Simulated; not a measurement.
**C$_{3}$H$_{5}$CuN$_{2}$S: density, localisation and related maps**

Input file:

```
crystal:
  periodic: [false, false, false]
  atoms:
    - {symbol: Cu, position_ang: [-0.218749, 0.174405, -2.112430]}
    - {symbol: C, position_ang: [-0.046850, 0.101991, -0.258885]}
    - {symbol: N, position_ang: [-0.255218, 1.096546, 0.653079]}
    - {symbol: C, position_ang: [-0.034515, 0.689957, 1.956231]}
    - {symbol: C, position_ang: [0.327776, -0.622382, 1.883052]}
    - {symbol: N, position_ang: [0.311695, -0.946588, 0.538569]}
    - {symbol: H, position_ang: [-0.540007, 2.028499, 0.375456]}
    - {symbol: H, position_ang: [-0.151484, 1.349854, 2.811771]}
    - {symbol: H, position_ang: [0.589787, -1.333543, 2.661960]}
    - {symbol: H, position_ang: [0.537650, -1.858211, 0.158745]}
    - {symbol: S, position_ang: [-0.432365, 0.308721, -4.241373]}
    - {symbol: H, position_ang: [-0.087710, -0.989259, -4.426175]}
basis:
  gaussian: {orbitals: def2-TZVP, initial_orbitals: start.molden}
hamiltonian: {xc: pbe0, dispersion: d4}
scf: {omitted_lower_state_checks: [starts]}
output: {forces: true, orbitals: {seedname: orbitals}}
```

Command:

```sh
dft run in.yaml --threads 4 --pin off --events-out ev --progress --plain --max-ram 4787MiB
```

Geometry: r2SCAN-D4/def2-SVP; not at a stationary point (largest force 1.3 eV/Å).

Method: RKS PBE0-D4/def2-TZVP.

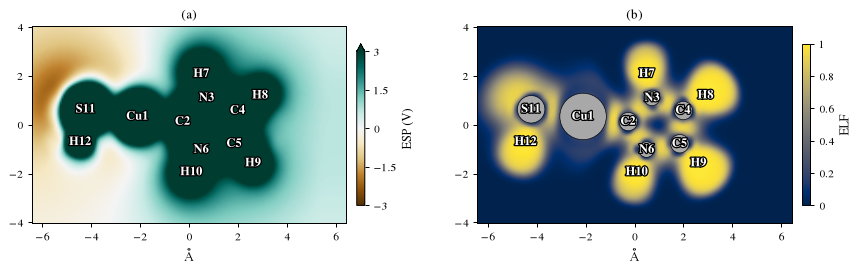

Figure 1. (a) molecular electrostatic potential; (b) electron localisation function on the molecular plane. Grey discs cover the atomic cores in the ELF map.

What do the fields say about this system?

The section cuts through Cu, C, N, H and S sites. C–C (1.36 Å): the ELF peaks at about 0.95 between the atoms (localised, covalent bonding). C–N (1.37 Å): the ELF peaks at about 0.90 between the atoms (localised, covalent bonding). C–Cu (1.86 Å): the ELF peaks at about 0.95 in the valence shell of C, 0.5 Å from its nucleus, and is about 0.30 at the midpoint. Cu–S (2.14 Å): the ELF peaks at about 0.85 in the valence shell of S, 0.9 Å from its nucleus, and is about 0.55 at the midpoint. N–H (1.01 Å): the ELF climbs to about 1 towards the hydrogen, as it does in any bond to H: a covalent bond by its length. In this plane, outside the dense part of the molecule, the potential is most negative (−2.1 V) near S11.

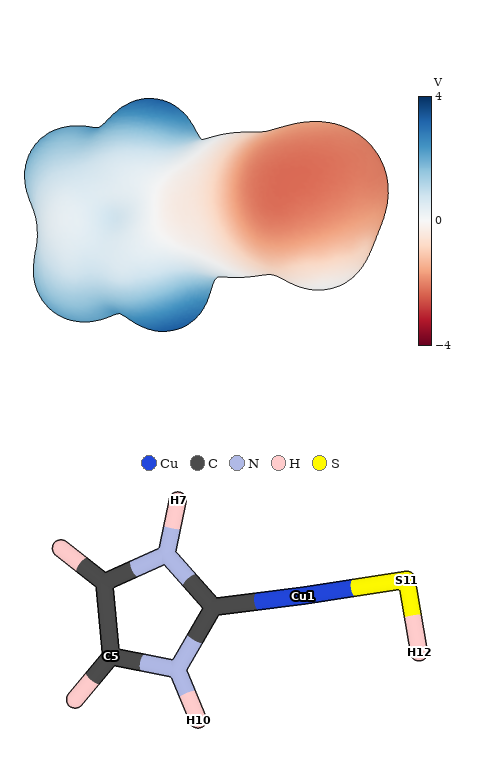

Figure 2. The electrostatic potential painted on the density surface at 0.002 e/bohr³, seen at a tilt; the colour scale runs from red (negative) to blue (positive). The bare structure is drawn below in the same view.

Which sites attract a positive test charge, and which a negative one?

A positive charge is drawn to the negative regions and a negative charge to the positive ones. The most negative region (about −2.3 V) lies over S11, the most positive (about +3.2 V) over H7 and H10.

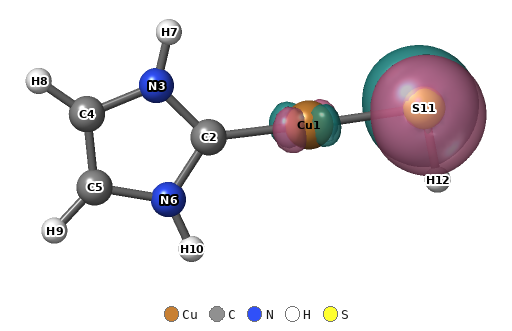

Figure 3. The HOMO at ±0.15 Å⁻³ᐟ² (teal and pink are the two phases), seen at a tilt.

Where does this orbital lie, and at what energy?

By Hirshfeld shares it lies mainly on S11 (about 75 %) and Cu1 (about 15 %); it changes sign across the molecular plane (π type). Its energy is −5.15 eV.

A run of the PBE0-D4/def2-TZVP single point behind this (12 atoms in its input) needed 9.5 s of wall time on 4 threads of Arm Neoverse V2. The host was shared, so the time is rough. The program was a development build.
